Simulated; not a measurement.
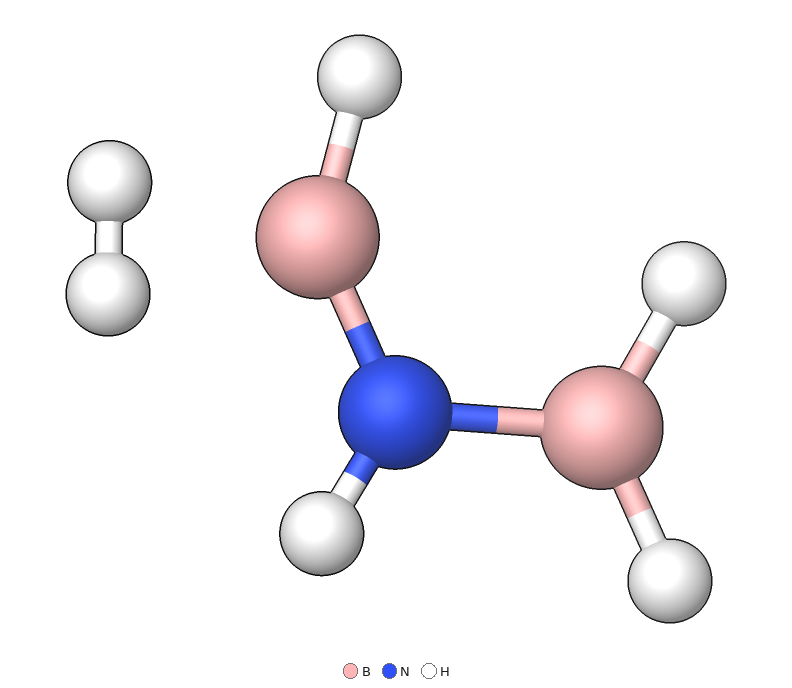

The species has charge +1 and is a spin singlet. The computed structure is the end point of a PBE0-D4/def2-TZVP optimisation. No frequency run is at hand to confirm it as a minimum. Method: RKS PBE-D4/def2-TZVPP.

**Estimate the dispersion correction.**

−8.9 kJ/mol.

The PBE-D4/def2-TZVPP run behind this (9 atoms in its input) took 1.2 s (wall time) on 2 threads of Intel Xeon at 2.6 GHz. The host was shared, and the program was a development build.
